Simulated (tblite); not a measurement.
# Geometry relaxation of C$_{4}$H$_{10}$BGa (part 4 of 4)

C$_{4}$H$_{10}$BGa; GFN2-xTB geometry optimisation, gas phase (tblite 0.8.0). It belongs to a series of runs on one base structure; here: H on C replaced by BH2.

Geometry of the input (Å):
```
B  3.2752  0.2927  -0.0125
C  1.7765  -0.1845  0.0475
C  0.8883  0.6738  0.4910
Ga -0.9036  -0.0550  0.5086
C  -1.8996  1.4265  -0.5272
C  -1.6363  -1.7720  0.4826
H  3.5350  1.1681  -0.7701
H  4.1021  -0.5259  0.1786
H  1.5406  -1.2052  -0.2425
H  1.1615  1.6900  0.7869
H  -2.5311  0.8025  -1.1909
H  -1.3373  2.2169  -1.0352
H  -2.4330  1.7758  0.3851
H  -2.6361  -1.6283  0.8993
H  -1.1614  -2.6638  0.9339
H  -1.7483  -2.0026  -0.5875
```

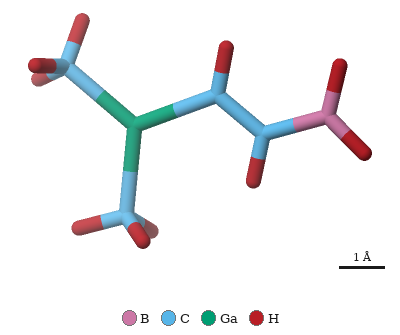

*The geometry at step 140 of the log (stick view, seen at a tilt).*

Trajectory as extended XYZ, continued:
```
16
Properties=species:S:1:pos:R:3:forces:R:3 step=124 energy=-435.13923
B     3.4682   -0.0261    0.0985   -0.0140  -0.0040  -0.0060
C     1.9477   -0.2933    0.1162    0.0120  -0.0270   0.0030
C     1.0012    0.6582   -0.0129    0.0230  -0.0100  -0.0160
Ga   -0.9788    0.1623   -0.0127   -0.0190  -0.0050   0.0080
C    -2.3788    1.6097   -0.3990    0.0210  -0.0140  -0.0050
C    -1.4597   -1.7909    0.3737   -0.0130   0.0070  -0.0250
H     3.8584    1.0764    0.0417    0.0140  -0.0180   0.0010
H     4.2265   -0.9179    0.1360   -0.0070   0.0260   0.0010
H     1.5900   -1.3206    0.2287    0.0100   0.0280   0.0010
H     1.3377    1.6888   -0.1375   -0.0030   0.0100   0.0090
H    -3.1843    1.2228   -1.0301    0.0000   0.0040   0.0040
H    -1.9300    2.4688   -0.9075   -0.0110  -0.0070   0.0000
H    -2.8362    1.9753    0.5249   -0.0100  -0.0020   0.0080
H    -2.4912   -1.8734    0.7300    0.0240   0.0070   0.0100
H    -0.7994   -2.2285    1.1282   -0.0390   0.0010  -0.0060
H    -1.3790   -2.4028   -0.5306    0.0130   0.0020   0.0140
16
Properties=species:S:1:pos:R:3:forces:R:3 step=127 energy=-435.13950
B     3.4705   -0.0243    0.0960    0.0060   0.0020   0.0010
C     1.9513   -0.2935    0.1201   -0.0020   0.0130   0.0030
C     1.0046    0.6582   -0.0077    0.0040  -0.0060  -0.0030
Ga   -0.9769    0.1631   -0.0080    0.0060  -0.0030  -0.0020
C    -2.3777    1.6060   -0.4006    0.0000  -0.0050   0.0030
C    -1.4637   -1.7884    0.3719   -0.0070  -0.0060   0.0010
H     3.8629    1.0772    0.0469    0.0020  -0.0020  -0.0020
H     4.2305   -0.9137    0.1217    0.0050  -0.0040   0.0010
H     1.5938   -1.3197    0.2344    0.0050   0.0010  -0.0040
H     1.3399    1.6899   -0.1292   -0.0010  -0.0010   0.0000
H    -3.1802    1.2149   -1.0328   -0.0050  -0.0050  -0.0010
H    -1.9321    2.4648   -0.9114    0.0000   0.0050  -0.0010
H    -2.8408    1.9732    0.5201   -0.0010  -0.0030   0.0050
H    -2.4909   -1.8642    0.7408   -0.0030   0.0060  -0.0050
H    -0.8027   -2.2358    1.1196   -0.0120   0.0040   0.0000
H    -1.3959   -2.3988   -0.5340    0.0040   0.0040   0.0040
16
Properties=species:S:1:pos:R:3:forces:R:3 step=130 energy=-435.13959
B     3.4679   -0.0265    0.0943    0.0090  -0.0010   0.0010
C     1.9484   -0.2944    0.1188    0.0090  -0.0020  -0.0020
C     1.0021    0.6574   -0.0083   -0.0010   0.0080   0.0010
Ga   -0.9793    0.1636   -0.0068    0.0010  -0.0020  -0.0040
C    -2.3783    1.6094   -0.3973   -0.0030   0.0000  -0.0010
C    -1.4604   -1.7900    0.3701   -0.0050  -0.0030  -0.0020
H     3.8598    1.0743    0.0242    0.0050  -0.0070   0.0010
H     4.2280   -0.9157    0.1402   -0.0040   0.0080   0.0010
H     1.5902   -1.3204    0.2331    0.0060   0.0000  -0.0030
H     1.3374    1.6893   -0.1279    0.0010   0.0000  -0.0030
H    -3.1821    1.2200   -1.0292    0.0010  -0.0010   0.0040
H    -1.9308    2.4676   -0.9083   -0.0040  -0.0050   0.0020
H    -2.8400    1.9782    0.5237    0.0000  -0.0070   0.0020
H    -2.4923   -1.8727    0.7239    0.0010   0.0010  -0.0110
H    -0.8069   -2.2284    1.1295   -0.0120   0.0010   0.0050
H    -1.3713   -2.4030   -0.5324   -0.0050   0.0080   0.0100
16
Properties=species:S:1:pos:R:3:forces:R:3 step=133 energy=-435.13976
B     3.4654   -0.0323    0.0961   -0.0090   0.0010   0.0030
C     1.9445   -0.2926    0.1178    0.0000  -0.0040  -0.0120
C     1.0007    0.6605   -0.0187    0.0000   0.0030   0.0050
Ga   -0.9805    0.1653   -0.0110   -0.0060   0.0100  -0.0070
C    -2.3824    1.6121   -0.3911   -0.0020   0.0020   0.0020
C    -1.4534   -1.7900    0.3660    0.0020   0.0100   0.0070
H     3.8636    1.0641    0.0057    0.0090   0.0080   0.0000
H     4.2192   -0.9244    0.1655    0.0100  -0.0040   0.0010
H     1.5826   -1.3170    0.2379    0.0070   0.0100   0.0010
H     1.3361    1.6917   -0.1448    0.0080  -0.0080  -0.0010
H    -3.1907    1.2268   -1.0196    0.0040  -0.0040   0.0050
H    -1.9368    2.4718   -0.9014   -0.0030  -0.0070   0.0020
H    -2.8380    1.9784    0.5341    0.0010  -0.0090  -0.0010
H    -2.4918   -1.8831    0.6965   -0.0080   0.0010  -0.0210
H    -0.8138   -2.2150    1.1437    0.0020  -0.0060   0.0210
H    -1.3322   -2.4072   -0.5292   -0.0160  -0.0030  -0.0050
16
Properties=species:S:1:pos:R:3:forces:R:3 step=136 energy=-435.14045
B     3.4591   -0.0456    0.0986    0.0000   0.0230  -0.0030
C     1.9368   -0.2935    0.0970    0.0180   0.0000  -0.0010
C     1.0025    0.6666   -0.0511   -0.0590  -0.0120  -0.0170
Ga   -0.9807    0.1723   -0.0234   -0.0030  -0.0010   0.0090
C    -2.3918    1.6187   -0.3664    0.0100  -0.0110  -0.0020
C    -1.4382   -1.7871    0.3560    0.0050   0.0110   0.0610
H     3.8694    1.0379   -0.0619    0.0110   0.0190  -0.0030
H     4.2023   -0.9322    0.2638    0.0290  -0.0280   0.0030
H     1.5667   -1.3127    0.2317   -0.0100   0.0000   0.0060
H     1.3426    1.6937   -0.1931    0.0210  -0.0080   0.0100
H    -3.2109    1.2436   -0.9851   -0.0210  -0.0330  -0.0120
H    -1.9547    2.4818   -0.8763    0.0100   0.0280   0.0070
H    -2.8308    1.9729    0.5707    0.0010   0.0090   0.0110
H    -2.4999   -1.9121    0.5827   -0.0430   0.0310  -0.0190
H    -0.8720   -2.1748    1.2080    0.0160   0.0070  -0.0030
H    -1.2080   -2.4205   -0.5036    0.0150  -0.0360  -0.0480
16
Properties=species:S:1:pos:R:3:forces:R:3 step=140 energy=-435.14155
B     3.4635   -0.0508    0.0902    0.0160  -0.0090   0.0010
C     1.9391   -0.2935    0.1011    0.0190  -0.0180  -0.0010
C     1.0063    0.6683   -0.0493    0.0260   0.0190   0.0020
Ga   -0.9761    0.1810   -0.0169    0.0040  -0.0130   0.0100
C    -2.3983    1.6169   -0.3513   -0.0200   0.0100  -0.0140
C    -1.4345   -1.7812    0.3462   -0.0400  -0.0010   0.0210
H     3.8797    1.0192   -0.1381   -0.0040   0.0000   0.0070
H     4.2069   -0.9294    0.3089   -0.0210   0.0160  -0.0040
H     1.5652   -1.3099    0.2490    0.0020   0.0030  -0.0030
H     1.3575    1.6920   -0.1916   -0.0150  -0.0050  -0.0100
H    -3.2153    1.2231   -0.9640    0.0120   0.0040   0.0030
H    -1.9772    2.4868   -0.8658   -0.0110  -0.0150   0.0160
H    -2.8395    1.9677    0.5869    0.0120  -0.0030  -0.0060
H    -2.5120   -1.9032    0.4964    0.0170   0.0110   0.0020
H    -0.9265   -2.1579    1.2400   -0.0150   0.0030  -0.0450
H    -1.1464   -2.4202   -0.4942    0.0180  -0.0030   0.0200
16
Properties=species:S:1:pos:R:3:forces:R:3 step=143 energy=-435.14210
B     3.4699   -0.0484    0.0903    0.0120  -0.0070  -0.0030
C     1.9465   -0.2941    0.0869   -0.0090   0.0100   0.0050
C     1.0123    0.6675   -0.0603    0.0200  -0.0270  -0.0080
Ga   -0.9720    0.1802   -0.0215    0.0040   0.0030   0.0110
C    -2.4001    1.6142   -0.3433    0.0060  -0.0080   0.0010
C    -1.4440   -1.7773    0.3455   -0.0090  -0.0250   0.0040
H     3.8909    1.0157   -0.1521   -0.0080   0.0210   0.0000
H     4.2088   -0.9211    0.3388    0.0030  -0.0090   0.0020
H     1.5755   -1.3117    0.2335   -0.0100   0.0050   0.0000
H     1.3615    1.6914   -0.2038   -0.0090   0.0040  -0.0020
H    -3.2183    1.2193   -0.9524   -0.0070  -0.0050  -0.0050
H    -1.9867    2.4876   -0.8563   -0.0060   0.0060   0.0150
H    -2.8358    1.9560    0.6008    0.0080   0.0070  -0.0110
H    -2.5262   -1.9001    0.4534    0.0160   0.0130   0.0000
H    -0.9717   -2.1441    1.2625   -0.0130   0.0060  -0.0340
H    -1.1184   -2.4260   -0.4743    0.0020   0.0060   0.0250
16
Properties=species:S:1:pos:R:3:forces:R:3 step=146 energy=-435.14237
B     3.4730   -0.0485    0.0912   -0.0070   0.0030   0.0010
C     1.9498   -0.2960    0.0814   -0.0080   0.0050   0.0030
C     1.0159    0.6650   -0.0694    0.0090  -0.0090  -0.0010
Ga   -0.9687    0.1803   -0.0232   -0.0030   0.0060  -0.0020
C    -2.4008    1.6125   -0.3393    0.0050  -0.0020  -0.0010
C    -1.4462   -1.7755    0.3443   -0.0010  -0.0050  -0.0050
H     3.8911    1.0167   -0.1506    0.0010   0.0210  -0.0040
H     4.2116   -0.9180    0.3488    0.0120  -0.0180   0.0010
H     1.5772   -1.3130    0.2281   -0.0020   0.0010   0.0020
H     1.3634    1.6895   -0.2128   -0.0030  -0.0010  -0.0030
H    -3.2193    1.2154   -0.9474    0.0010   0.0020   0.0050
H    -1.9932    2.4896   -0.8507    0.0010   0.0000   0.0050
H    -2.8345    1.9523    0.6063    0.0010  -0.0040  -0.0080
H    -2.5299   -1.8930    0.4366    0.0040   0.0000   0.0020
H    -0.9887   -2.1380    1.2694   -0.0060   0.0000  -0.0010
H    -1.1085   -2.4303   -0.4648   -0.0030   0.0020   0.0040
16
Properties=species:S:1:pos:R:3:forces:R:3 step=149 energy=-435.14245
B     3.4741   -0.0500    0.0943   -0.0040   0.0000   0.0010
C     1.9505   -0.2960    0.0822    0.0060  -0.0030   0.0020
C     1.0184    0.6650   -0.0773   -0.0070   0.0050   0.0010
Ga   -0.9666    0.1822   -0.0278    0.0000  -0.0060  -0.0020
C    -2.4023    1.6110   -0.3378    0.0010   0.0030  -0.0010
C    -1.4450   -1.7733    0.3426   -0.0010   0.0110  -0.0030
H     3.8918    1.0171   -0.1428    0.0010   0.0020   0.0010
H     4.2117   -0.9224    0.3485    0.0030   0.0010  -0.0040
H     1.5754   -1.3115    0.2323    0.0020  -0.0010   0.0030
H     1.3663    1.6888   -0.2247    0.0000  -0.0020  -0.0030
H    -3.2220    1.2129   -0.9434    0.0010   0.0010   0.0020
H    -2.0001    2.4912   -0.8477    0.0050   0.0020  -0.0020
H    -2.8336    1.9472    0.6100   -0.0030  -0.0030   0.0020
H    -2.5290   -1.8889    0.4315   -0.0070  -0.0020   0.0000
H    -0.9921   -2.1334    1.2702    0.0020  -0.0030   0.0120
H    -1.1051   -2.4309   -0.4625    0.0010  -0.0050  -0.0090
16
Properties=species:S:1:pos:R:3:forces:R:3 step=152 energy=-435.14249
B     3.4749   -0.0493    0.0965    0.0030  -0.0050  -0.0010
C     1.9514   -0.2962    0.0825    0.0000   0.0000   0.0020
C     1.0189    0.6641   -0.0802    0.0030  -0.0030  -0.0010
Ga   -0.9665    0.1816   -0.0322    0.0010   0.0000   0.0010
C    -2.4024    1.6110   -0.3384    0.0010  -0.0010  -0.0010
C    -1.4463   -1.7723    0.3423   -0.0030  -0.0010   0.0010
H     3.8927    1.0191   -0.1344   -0.0010   0.0040   0.0010
H     4.2137   -0.9229    0.3444   -0.0030   0.0040  -0.0030
H     1.5771   -1.3121    0.2324    0.0010   0.0000   0.0040
H     1.3679    1.6873   -0.2289   -0.0040   0.0010  -0.0020
H    -3.2231    1.2132   -0.9428    0.0010   0.0000  -0.0040
H    -2.0020    2.4925   -0.8474    0.0030   0.0020   0.0020
H    -2.8330    1.9440    0.6109    0.0010   0.0020   0.0030
H    -2.5301   -1.8877    0.4348   -0.0060   0.0030  -0.0020
H    -0.9916   -2.1306    1.2701    0.0020  -0.0020   0.0050
H    -1.1093   -2.4326   -0.4620    0.0020  -0.0020  -0.0050
```

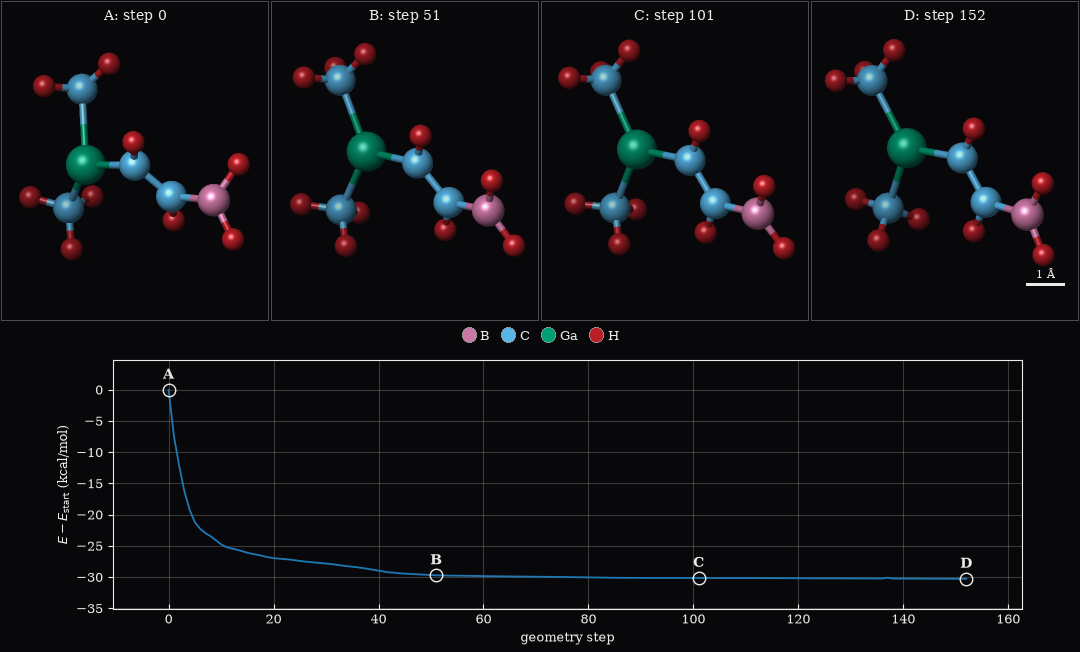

*Frames of the relaxation (ball-and-stick view, seen at a tilt) above the curves, on which the letters mark them (steps are counted from 0).*

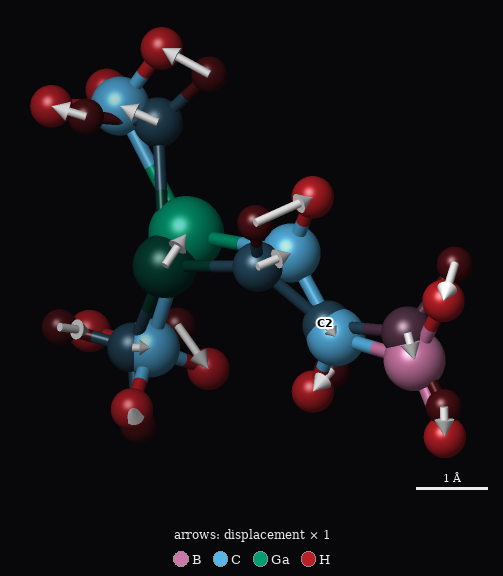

*Start (faint) and end (solid) with the displacements as white arrows, at true length (ball-and-stick view, seen at a tilt). The two geometries are laid on each other by the best rigid fit.*

Over 152 geometry steps the energy falls by 30.3 kcal/mol. The largest force component goes from 2.8 to 0.006 eV/Å. The largest move after the best rigid fit is that of H10, 1.01 Å. Largest moves by element: H 1.01 Å, C 0.59 Å, Ga 0.59 Å, B 0.40 Å. Among the contacts that change: Ga4–C6 1.867 → 2.047 Å, C3–Ga4 1.935 → 2.044 Å, C2–C3 1.312 → 1.348 Å, B1–C2 1.574 → 1.543 Å. Among the angles that change: C3–Ga4–C5 99.9° → 120.8°, Ga4–C5–H13 92.6° → 111.0°, C3–Ga4–C6 135.2° → 117.2°. (Atoms are counted from 1 in the order of the input.)

Results in brief:

| quantity | value |
| --- | --- |
| outcome | converged |
| total energy | −435.1425 eV |
| wall time | 2.5 s |
| peak memory | 0.18 GiB |

Hardware used: one thread of Intel Xeon at 2.5 GHz. The host was shared with other jobs.
